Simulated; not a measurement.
# Run report: BSiN$_{2}$H$_{6}$F, geometry relaxation (part 3 of 3)

Continued. System: BSiN$_{2}$H$_{6}$F. Method: RKS PBE0/def2-SVP. The run did not end well. It belongs to a series of runs on one base structure; here: end point A relaxed.

Geometry of the input (Å):
```
B  -0.6036  0.8723  -1.4498
N  0.7029  0.4807  -0.9277
Si 0.4539  -0.0675  0.7510
N  -0.4692  -1.5219  0.7946
F  -0.2301  1.1439  1.6651
H  -0.8365  2.0562  -1.7821
H  -1.4847  0.1230  -1.6147
H  1.3495  1.3520  -0.8961
H  1.8050  -0.3742  1.3823
H  -0.5768  -1.8513  1.8152
H  -0.0450  -2.2702  0.2830
```

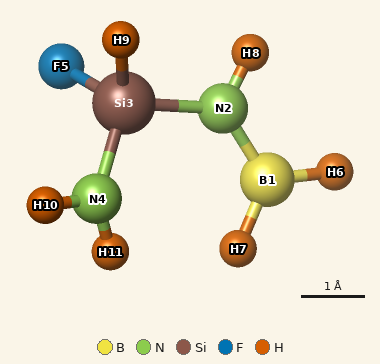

Figure 1. The geometry at step 29 of the log (ball-and-stick view, seen at a tilt; atoms are numbered from 1 in the order of the input).

## Trajectory as extended XYZ, continued
```
11
Properties=species:S:1:pos:R:3:forces:R:3 step=17 energy=-14334.69911 accepted=F
B    -0.5917    0.8054   -1.5025    0.0321  -0.0583  -0.0427
N     0.4737    0.8069   -0.5885   -0.0172   0.0736   0.0500
Si    0.5848   -0.0423    0.9343   -0.0082  -0.0315  -0.0170
N    -0.2136   -1.5385    0.7944   -0.1250  -0.0850  -0.2317
F    -0.0950    0.8143    2.1386   -0.0021   0.0347   0.0157
H    -0.5320    1.4886   -2.4989   -0.0176   0.0248   0.0173
H    -1.5517    0.0966   -1.2943   -0.0017   0.0045   0.0024
H     1.2482    1.4340   -0.7943   -0.0025  -0.0470  -0.0172
H     2.0198   -0.0985    1.3050   -0.0035  -0.0100   0.0098
H    -0.6018   -2.0159    1.5990    0.0261   0.0129  -0.0120
H    -0.6753   -1.8075   -0.0720    0.1197   0.0811   0.2255
11
Properties=species:S:1:pos:R:3:forces:R:3 step=18 energy=-14334.70045
B    -0.5925    0.8053   -1.5040    0.0013  -0.0030  -0.0014
N     0.4688    0.8127   -0.5850    0.0007   0.0027   0.0107
Si    0.5816   -0.0394    0.9356   -0.0026  -0.0251  -0.0041
N    -0.2211   -1.5323    0.7950   -0.0191  -0.0202  -0.0473
F    -0.0933    0.8154    2.1440   -0.0041   0.0231   0.0075
H    -0.5335    1.4915   -2.4984   -0.0009   0.0000   0.0010
H    -1.5553    0.1014   -1.2934    0.0016  -0.0013  -0.0016
H     1.2536    1.4220   -0.8016   -0.0005   0.0008  -0.0035
H     2.0172   -0.0999    1.3050   -0.0029  -0.0012   0.0016
H    -0.6042   -2.0159    1.5976    0.0140   0.0030  -0.0031
H    -0.6558   -1.8179   -0.0740    0.0123   0.0212   0.0403
11
Properties=species:S:1:pos:R:3:forces:R:3 step=19 energy=-14334.70224
B    -0.5866    0.7978   -1.5062    0.0134  -0.0005  -0.0059
N     0.4703    0.8155   -0.5829   -0.0106   0.0127   0.0028
Si    0.5804   -0.0390    0.9367    0.0441  -0.0218  -0.0116
N    -0.2130   -1.5355    0.7847   -0.0323  -0.0338  -0.0395
F    -0.0962    0.8238    2.1388   -0.0059   0.0299   0.0131
H    -0.5319    1.4851   -2.5000   -0.0014  -0.0005   0.0019
H    -1.5430    0.0833   -1.3007   -0.0028  -0.0016   0.0009
H     1.2492    1.4338   -0.7951   -0.0024  -0.0033   0.0010
H     2.0138   -0.1113    1.3147   -0.0222   0.0081   0.0022
H    -0.5620   -2.0362    1.5926    0.0089  -0.0088  -0.0021
H    -0.7156   -1.7744   -0.0619    0.0112   0.0197   0.0373
11
Properties=species:S:1:pos:R:3:forces:R:3 step=20 energy=-14334.70264
B    -0.5777    0.7887   -1.5108    0.0267  -0.0099  -0.0039
N     0.4720    0.8196   -0.5802   -0.0248   0.0257  -0.0106
Si    0.5789   -0.0399    0.9370    0.0693  -0.0028   0.0037
N    -0.2046   -1.5406    0.7706   -0.2788  -0.1402  -0.2642
F    -0.0981    0.8373    2.1293   -0.0156   0.0321   0.0148
H    -0.5270    1.4754   -2.5050   -0.0029   0.0043   0.0056
H    -1.5266    0.0615   -1.3119   -0.0035   0.0002  -0.0006
H     1.2417    1.4522   -0.7839   -0.0024  -0.0128   0.0027
H     2.0076   -0.1256    1.3299   -0.0293   0.0008  -0.0076
H    -0.4963   -2.0718    1.5855    0.0226   0.0390  -0.1189
H    -0.8044   -1.7138   -0.0397    0.2387   0.0636   0.3792
11
Properties=species:S:1:pos:R:3:forces:R:3 step=21 energy=-14334.70531
B    -0.5641    0.7745   -1.5332   -0.0263   0.0494  -0.0956
N     0.4491    0.8394   -0.5673    0.0748  -0.0164   0.0516
Si    0.5801   -0.0346    0.9394   -0.2433  -0.1812   0.0379
N    -0.2198   -1.5322    0.7632    0.0583   0.0275   0.0848
F    -0.0730    0.8569    2.1389    0.0425   0.0125  -0.0522
H    -0.4890    1.4753   -2.5152   -0.0129   0.0127  -0.0281
H    -1.5097    0.0280   -1.3990    0.0447  -0.0264   0.0806
H     1.2014    1.4961   -0.7586   -0.0058   0.0093   0.0156
H     2.0002   -0.1734    1.3338    0.0340   0.0262  -0.0276
H    -0.3772   -2.1332    1.5667    0.0089   0.0649  -0.1124
H    -0.9327   -1.6538    0.0520    0.0250   0.0216   0.0455
11
Properties=species:S:1:pos:R:3:forces:R:3 step=22 energy=-14334.70899
B    -0.5535    0.7694   -1.5293   -0.0391  -0.0700   0.0312
N     0.4619    0.8427   -0.5655   -0.0164   0.0601  -0.0823
Si    0.5708   -0.0383    0.9375   -0.0044  -0.0025   0.0230
N    -0.2246   -1.5321    0.7494   -0.0299  -0.0220   0.0687
F    -0.0720    0.8690    2.1299   -0.0094  -0.0251  -0.0261
H    -0.5062    1.4628   -2.5186   -0.0057   0.0052   0.0034
H    -1.4767   -0.0018   -1.3580    0.0308   0.0502  -0.0352
H     1.2068    1.5113   -0.7451   -0.0015  -0.0145   0.0267
H     1.9932   -0.1714    1.3234    0.0357  -0.0269   0.0250
H    -0.3800   -2.1411    1.5467    0.0074   0.0486  -0.0917
H    -0.9543   -1.6276    0.0505    0.0326  -0.0030   0.0575
11
Properties=species:S:1:pos:R:3:forces:R:3 step=23 energy=-14334.71022
B    -0.5437    0.7695   -1.5496    0.0235  -0.0057  -0.0150
N     0.4554    0.8493   -0.5697   -0.0403  -0.0230   0.0077
Si    0.5614   -0.0406    0.9287    0.2259   0.0015   0.1332
N    -0.2331   -1.5343    0.7557   -0.0345   0.0225  -0.0185
F    -0.0640    0.8809    2.1208   -0.0118  -0.0171  -0.0553
H    -0.5010    1.4928   -2.5169    0.0014   0.0040  -0.0174
H    -1.4465   -0.0293   -1.4231   -0.0115   0.0064   0.0174
H     1.1896    1.5356   -0.7202   -0.0104   0.0340  -0.0066
H     1.9888   -0.2045    1.3193   -0.1189   0.0096  -0.0357
H    -0.3125   -2.1672    1.5426    0.0048  -0.0110   0.0047
H    -1.0291   -1.6094    0.1333   -0.0282  -0.0213  -0.0146
11
Properties=species:S:1:pos:R:3:forces:R:3 step=24 energy=-14334.71020 accepted=F
B    -0.5326    0.7560   -1.5599   -0.0478   0.1080   0.0520
N     0.4547    0.8503   -0.5691    0.0212   0.0114   0.0195
Si    0.5674   -0.0427    0.9280    0.0770   0.0004   0.0838
N    -0.2384   -1.5306    0.7535   -0.1376  -0.0500  -0.0426
F    -0.0590    0.8849    2.1149    0.0211  -0.0070  -0.0324
H    -0.4910    1.4842   -2.5244    0.0155  -0.0205  -0.0192
H    -1.4466   -0.0290   -1.4281    0.0392  -0.0571  -0.0188
H     1.1681    1.5634   -0.7020   -0.0174  -0.0338  -0.0372
H     1.9907   -0.2202    1.3199   -0.0891   0.0123  -0.0296
H    -0.2890   -2.1795    1.5324   -0.0019   0.0462  -0.0769
H    -1.0589   -1.5938    0.1556    0.1199  -0.0099   0.1014
11
Properties=species:S:1:pos:R:3:forces:R:3 step=25 energy=-14334.71166
B    -0.5428    0.7668   -1.5484    0.0400  -0.0375  -0.0337
N     0.4546    0.8499   -0.5671   -0.0008   0.0295   0.0168
Si    0.5692   -0.0416    0.9310   -0.0147  -0.0069   0.0333
N    -0.2376   -1.5295    0.7536   -0.0345  -0.0114   0.0036
F    -0.0606    0.8833    2.1176    0.0183  -0.0071  -0.0185
H    -0.4940    1.4819   -2.5225   -0.0140   0.0152   0.0115
H    -1.4457   -0.0324   -1.4219   -0.0045   0.0073   0.0112
H     1.1780    1.5495   -0.7137   -0.0095  -0.0040  -0.0127
H     1.9899   -0.2118    1.3204   -0.0194  -0.0012  -0.0077
H    -0.3044   -2.1734    1.5342    0.0001   0.0203  -0.0421
H    -1.0411   -1.5998    0.1376    0.0390  -0.0042   0.0383
11
Properties=species:S:1:pos:R:3:forces:R:3 step=26 energy=-14334.71375
B    -0.5228    0.7510   -1.5660   -0.0210  -0.0356   0.0402
N     0.4417    0.8703   -0.5555   -0.0124  -0.0069  -0.0079
Si    0.5649   -0.0392    0.9320   -0.0264  -0.0087  -0.0243
N    -0.2616   -1.5150    0.7546   -0.0152  -0.0040   0.0229
F    -0.0289    0.8921    2.1318    0.0219   0.0022  -0.0209
H    -0.4847    1.4785   -2.5298    0.0109   0.0244  -0.0197
H    -1.3995   -0.0815   -1.4663    0.0237   0.0093  -0.0019
H     1.1412    1.5971   -0.6827   -0.0063   0.0143   0.0044
H     1.9843   -0.2502    1.2952    0.0256   0.0043   0.0247
H    -0.2595   -2.1952    1.5062   -0.0073   0.0118  -0.0309
H    -1.1098   -1.5650    0.2014    0.0065  -0.0111   0.0135
11
Properties=species:S:1:pos:R:3:forces:R:3 step=27 energy=-14334.71182 accepted=F
B    -0.4989    0.7337   -1.5895   -0.0014  -0.0897   0.1014
N     0.4259    0.8941   -0.5440   -0.0198   0.0507  -0.0554
Si    0.5605   -0.0393    0.9288    0.0326   0.0230  -0.0221
N    -0.2970   -1.4972    0.7588   -0.2986  -0.2652   0.1373
F     0.0212    0.9069    2.1445    0.0264  -0.0158  -0.0561
H    -0.4696    1.4794   -2.5392    0.0024   0.0407  -0.0241
H    -1.3306   -0.1537   -1.5376    0.1104   0.0855   0.0091
H     1.0813    1.6706   -0.6337   -0.1095  -0.0997   0.0129
H     1.9797   -0.3059    1.2648   -0.0102   0.0092   0.0159
H    -0.1971   -2.2262    1.4698   -0.1084   0.3048  -0.3486
H    -1.2101   -1.5193    0.2982    0.3760  -0.0435   0.2297
11
Properties=species:S:1:pos:R:3:forces:R:3 step=28 energy=-14334.71645
B    -0.5106    0.7387   -1.5774   -0.0079  -0.0115   0.0075
N     0.4320    0.8802   -0.5496    0.0020  -0.0034  -0.0093
Si    0.5652   -0.0407    0.9295    0.0040   0.0050  -0.0015
N    -0.2838   -1.5035    0.7607   -0.0198  -0.0016   0.0242
F     0.0072    0.9079    2.1331    0.0089  -0.0043  -0.0110
H    -0.4775    1.4845   -2.5279   -0.0073   0.0172  -0.0203
H    -1.3586   -0.1250   -1.5089    0.0249  -0.0004   0.0015
H     1.0996    1.6401   -0.6567   -0.0128  -0.0083   0.0204
H     1.9829   -0.2849    1.2838    0.0076   0.0029   0.0024
H    -0.2335   -2.2101    1.4855   -0.0095   0.0118  -0.0314
H    -1.1577   -1.5444    0.2486    0.0099  -0.0074   0.0174
11
Properties=species:S:1:pos:R:3:forces:R:3 step=29 energy=-14334.71899
B    -0.4978    0.7270   -1.5886   -0.0073  -0.0006  -0.0046
N     0.4247    0.8877   -0.5448    0.0297   0.0498  -0.0308
Si    0.5658   -0.0422    0.9275    0.0266   0.0204   0.0188
N    -0.3054   -1.4921    0.7674   -0.0451  -0.0608   0.0733
F     0.0406    0.9222    2.1343    0.0077  -0.0223  -0.0200
H    -0.4765    1.4930   -2.5246   -0.0161  -0.0038  -0.0094
H    -1.3153   -0.1688   -1.5485    0.0515   0.0214   0.0014
H     1.0614    1.6787   -0.6310   -0.0619  -0.0756   0.0336
H     1.9825   -0.3155    1.2712   -0.0183  -0.0005  -0.0113
H    -0.2136   -2.2229    1.4664   -0.0303   0.0786  -0.1023
H    -1.2010   -1.5243    0.2914    0.0634  -0.0065   0.0514
11
Properties=species:S:1:pos:R:3:forces:R:3 step=30 energy=-14334.72065
B    -0.4872    0.7194   -1.5986    0.0663  -0.1449  -0.0655
N     0.4137    0.8999   -0.5374    0.0181   0.1477  -0.0375
Si    0.5676   -0.0437    0.9250    0.0301   0.0331   0.0371
N    -0.3321   -1.4770    0.7759   -0.0941  -0.1460   0.1311
F     0.0847    0.9323    2.1420    0.0187  -0.0461  -0.0528
H    -0.4788    1.4991   -2.5248   -0.0468   0.0085   0.0310
H    -1.2469   -0.2322   -1.6015    0.0787   0.1406   0.0314
H     1.0125    1.7255   -0.5956   -0.1282  -0.1589   0.0371
H     1.9833   -0.3528    1.2464   -0.0383  -0.0008  -0.0158
H    -0.1983   -2.2333    1.4449   -0.0745   0.1816  -0.2006
H    -1.2530   -1.4942    0.3445    0.1700  -0.0145   0.1045
11
Properties=species:S:1:pos:R:3:forces:R:3 step=31 energy=-14334.67910 accepted=F
B    -0.4090    0.6590   -1.6572   -0.5005   0.4313   0.4201
N     0.3992    0.9184   -0.5274    0.2188   0.3422  -0.2965
Si    0.5710   -0.0470    0.9195    0.0378   0.0794   0.0976
N    -0.3801   -1.4504    0.7918   -0.2780  -0.4108   0.2746
F     0.1598    0.9488    2.1530    0.0548  -0.1232  -0.1870
H    -0.5121    1.5324   -2.5077    0.1815  -0.3566   0.0334
H    -1.1396   -0.3287   -1.6814    0.4531   0.2142  -0.0980
H     0.9138    1.8158   -0.5247   -0.4032  -0.6358  -0.0220
H     1.9841   -0.4181    1.2031   -0.1114  -0.0047  -0.0113
H    -0.1746   -2.2502    1.4060   -0.2613   0.5256  -0.4741
H    -1.3472   -1.4372    0.4460    0.6085  -0.0616   0.2633
11
Properties=species:S:1:pos:R:3:forces:R:3 step=32 energy=-14334.72876
B    -0.4659    0.7021   -1.6163    0.0031  -0.0525  -0.0096
N     0.3961    0.9114   -0.5289    0.0136   0.0512  -0.0129
Si    0.5732   -0.0454    0.9221   -0.0244  -0.0095   0.0288
N    -0.3524   -1.4631    0.7890   -0.0303  -0.0400   0.0610
F     0.1304    0.9356    2.1488    0.0173  -0.0117  -0.0265
H    -0.4822    1.5000   -2.5260   -0.0135   0.0027   0.0079
H    -1.1880   -0.2738   -1.6415    0.0657   0.0620   0.0059
H     0.9532    1.7645   -0.5570   -0.0612  -0.0713   0.0069
H     1.9859   -0.3843    1.2193   -0.0079   0.0008  -0.0183
H    -0.2032   -2.2364    1.4292   -0.0367   0.0767  -0.0934
H    -1.2818   -1.4676    0.3820    0.0745  -0.0084   0.0501
11
Properties=species:S:1:pos:R:3:forces:R:3 step=33 energy=-14334.73392
B    -0.4505    0.6902   -1.6291    0.0121  -0.0089   0.0230
N     0.3803    0.9206   -0.5210    0.0101   0.0156  -0.0146
Si    0.5761   -0.0465    0.9208   -0.0433  -0.0304   0.0152
N    -0.3718   -1.4505    0.8025    0.0245   0.0358   0.0259
F     0.1704    0.9399    2.1555    0.0181  -0.0019  -0.0222
H    -0.4879    1.5038   -2.5242   -0.0009  -0.0049   0.0001
H    -1.1281   -0.3142   -1.6808    0.0499   0.0390   0.0040
H     0.9054    1.7937   -0.5261   -0.0631  -0.0460  -0.0055
H     1.9876   -0.4091    1.1921    0.0007  -0.0027  -0.0125
H    -0.2080   -2.2403    1.4148   -0.0112   0.0063  -0.0277
H    -1.3080   -1.4447    0.4162    0.0030  -0.0020   0.0144
11
Properties=species:S:1:pos:R:3:forces:R:3 step=34 energy=-14334.74025
B    -0.4269    0.6728   -1.6482    0.0531   0.0047   0.0824
N     0.3557    0.9343   -0.5089    0.0107   0.1025  -0.0273
Si    0.5810   -0.0491    0.9183   -0.0671  -0.0324   0.0195
N    -0.4026   -1.4304    0.8244    0.0962   0.0562   0.0409
F     0.2359    0.9475    2.1647    0.0277  -0.0217  -0.0540
H    -0.4877    1.5043   -2.5265   -0.0100  -0.0221   0.0072
H    -1.0369   -0.3738   -1.7387    0.0826   0.0900   0.0117
H     0.8206    1.8441   -0.4735   -0.1269  -0.1812  -0.0462
H     1.9905   -0.4497    1.1482   -0.0196  -0.0049  -0.0095
H    -0.2133   -2.2489    1.3892   -0.0105   0.0055  -0.0229
H    -1.3507   -1.4081    0.4719   -0.0362   0.0035  -0.0017
11
Properties=species:S:1:pos:R:3:forces:R:3 step=35 energy=-14334.73949 accepted=F
B    -0.3876    0.6493   -1.6758   -0.0364   0.0297   0.2580
N     0.3224    0.9524   -0.4932    0.0675   0.2340  -0.1063
Si    0.5852   -0.0515    0.9150   -0.0826  -0.0099   0.0604
N    -0.4410   -1.4051    0.8525    0.1760  -0.0039   0.1014
F     0.3164    0.9549    2.1768    0.0398  -0.0897  -0.1565
H    -0.5031    1.5110   -2.5221    0.0364  -0.0962  -0.0055
H    -0.9100   -0.4483   -1.8136    0.1960   0.2697   0.0382
H     0.7188    1.8991   -0.4147   -0.2564  -0.4509  -0.1059
H     1.9909   -0.5001    1.0927   -0.0744   0.0042  -0.0098
H    -0.2223   -2.2579    1.3576   -0.0582   0.1138  -0.0844
H    -1.4044   -1.3607    0.5456   -0.0077  -0.0009   0.0104
11
Properties=species:S:1:pos:R:3:forces:R:3 step=36 energy=-14334.74551
B    -0.4044    0.6694   -1.6563   -0.0989  -0.0753  -0.0328
N     0.3374    0.9450   -0.4996    0.0158  -0.0532   0.0298
Si    0.5763   -0.0512    0.9156    0.0190   0.0104   0.0115
N    -0.4198   -1.4219    0.8355   -0.0304   0.0586  -0.0005
F     0.2681    0.9506    2.1666    0.0113  -0.0231  -0.0364
H    -0.4936    1.5055   -2.5268    0.0311  -0.0002  -0.0005
H    -0.9633   -0.4006   -1.7648    0.0302   0.0412  -0.0162
H     0.7741    1.8613   -0.4555   -0.0031   0.0772   0.0266
H     1.9842   -0.4716    1.1151   -0.0122  -0.0142   0.0054
H    -0.2105   -2.2558    1.3687   -0.0037  -0.0179  -0.0044
H    -1.3830   -1.3876    0.5222    0.0409  -0.0034   0.0175
11
Properties=species:S:1:pos:R:3:forces:R:3 step=37 energy=-14334.75102
B    -0.3856    0.6580   -1.6703   -0.0391  -0.0088  -0.0514
N     0.3122    0.9515   -0.4895   -0.0143  -0.0546   0.0181
Si    0.5790   -0.0532    0.9146   -0.0026   0.0026   0.0048
N    -0.4408   -1.4070    0.8618    0.0029   0.0271   0.0149
F     0.3192    0.9583    2.1685    0.0145  -0.0219  -0.0313
H    -0.4778    1.5098   -2.5253   -0.0007  -0.0044  -0.0139
H    -0.8949   -0.4299   -1.8234    0.0367   0.0159   0.0250
H     0.6940    1.8914   -0.4246    0.0075   0.0362   0.0387
H     1.9811   -0.5074    1.0813   -0.0147  -0.0011   0.0011
H    -0.2084   -2.2637    1.3481   -0.0145   0.0067  -0.0161
H    -1.4126   -1.3648    0.5795    0.0243   0.0024   0.0101
11
Properties=species:S:1:pos:R:3:forces:R:3 step=38 energy=-14334.75443
B    -0.3550    0.6449   -1.6882    0.0037  -0.0499   0.0125
N     0.2781    0.9641   -0.4742   -0.0131   0.1462  -0.0569
Si    0.5820   -0.0571    0.9106   -0.0049   0.0458   0.0263
N    -0.4717   -1.3851    0.8913    0.0175  -0.1331   0.0826
F     0.3921    0.9644    2.1707    0.0158  -0.0618  -0.0655
H    -0.4724    1.5084   -2.5298   -0.0162  -0.0264  -0.0007
H    -0.7782   -0.4780   -1.8812    0.0724   0.1187   0.0465
H     0.5843    1.9342   -0.3756   -0.0426  -0.2046   0.0180
H     1.9762   -0.5552    1.0289   -0.0499   0.0132  -0.0073
H    -0.2136   -2.2722    1.3137   -0.0896   0.1609  -0.0842
H    -1.4564   -1.3253    0.6546    0.1070  -0.0090   0.0286
11
Properties=species:S:1:pos:R:3:forces:R:3 step=39 energy=-14334.75618
B    -0.3552    0.6480   -1.6885    0.0827  -0.1045  -0.0299
N     0.2687    0.9690   -0.4711   -0.0292   0.0599  -0.0468
Si    0.5803   -0.0585    0.9070    0.0133   0.0439   0.0307
N    -0.4763   -1.3838    0.8930    0.0155  -0.0514   0.0457
F     0.4039    0.9580    2.1730    0.0105  -0.0504  -0.0642
H    -0.4819    1.5080   -2.5319   -0.0249  -0.0087   0.0158
H    -0.7385   -0.4868   -1.8899    0.0047   0.1181   0.0475
H     0.5748    1.9357   -0.3679   -0.0411  -0.0773   0.0337
H     1.9734   -0.5599    1.0123   -0.0340   0.0070  -0.0048
H    -0.2221   -2.2675    1.3198   -0.0565   0.0697  -0.0431
H    -1.4616   -1.3192    0.6649    0.0590  -0.0063   0.0155
11
Properties=species:S:1:pos:R:3:forces:R:3 step=40 energy=-14334.75854
B    -0.3310    0.6440   -1.7040   -0.0006   0.0029   0.0149
N     0.2472    0.9731   -0.4676   -0.0070  -0.0248  -0.0054
Si    0.5850   -0.0671    0.8945   -0.0275   0.0274   0.0100
N    -0.4857   -1.3803    0.9020    0.0268   0.0103  -0.0025
F     0.4490    0.9451    2.1637   -0.0417   0.0681   0.0549
H    -0.4842    1.5083   -2.5371    0.0016   0.0097  -0.0048
H    -0.6750   -0.4953   -1.9185    0.0123  -0.0101   0.0015
H     0.5050    1.9478   -0.3308    0.0024   0.0006   0.0005
H     1.9722   -0.5721    0.9888    0.0507  -0.0602  -0.0635
H    -0.2436   -2.2627    1.3329   -0.0110  -0.0251   0.0054
H    -1.4734   -1.2979    0.6970   -0.0059   0.0011  -0.0109
```

## Outcome

| quantity | value |
| --- | --- |
| outcome | not converged |
| hardware | 2 threads of AMD EPYC (Zen 3), 16 GiB of memory available, shared host |
| wall time | 84 s (CPU time 2.7 min) |
| peak memory | 0.23 GiB |

## What went wrong

The run did not converge: “geometry relaxation did not converge after 40 steps: max|allowed force component| = 6.81e-2 eV/Å (threshold 1.5e-2). Raise `relax.max_steps` over both its present limit and 40, loosen `relax.f_tol`, or start from a geometry closer to equilibrium …” Its last values aren't those of a finished run.
